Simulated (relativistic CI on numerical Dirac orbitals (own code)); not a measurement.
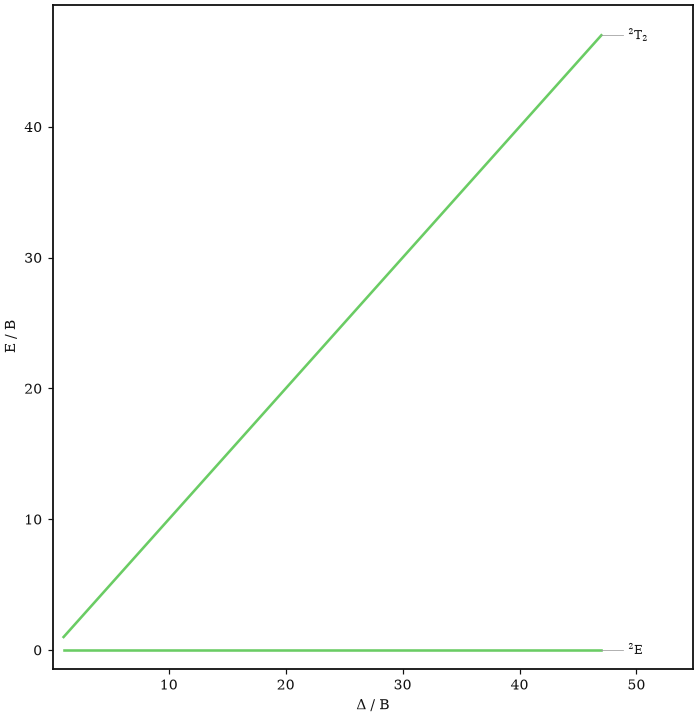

Term energies above the ground term against the cubic field splitting, with B = 940 cm⁻¹, C = 4,440 cm⁻¹. Parametric ligand-field model of a d shell (Racah B and C, crystal field, no spin-orbit coupling), computed by exact diagonalisation. Parity subscripts are left off.

Q: Which d count and geometry does this diagram belong to?

A: d⁹ in an octahedral field (d¹ in a tetrahedral field gives the same diagram). The ground term is ²E over the whole range. At Δ/B = 23.0 the lowest spin-allowed transitions from ²E go to ²T₂ at 21,600 cm⁻¹ (463 nm).
